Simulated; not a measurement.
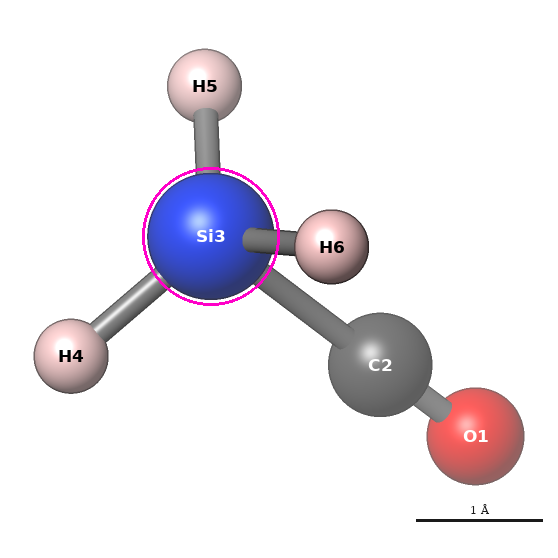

Figure made from data computed with an electronic-structure code.

Orthographic view. Distant atoms are faded towards the background colour. The species has charge +1 and is a spin singlet. Geometry: moved along internal coordinates away from the minimum.

Q: Which atoms are bonded to the circled atom?

A: The circled atom is Si3; it is bonded to C2, H4, H5, H6.

Q: Which atom is farthest from the viewer?

A: O1, 1.2 Å behind the mean position.

Q: Which atom is nearest the viewer?

A: H6, 1.5 Å in front of the mean position.

Timing: the run behind this (6 atoms in its input) took 1.2 s on 2 threads of Arm Neoverse V1. The host was shared, and the program was a development build.
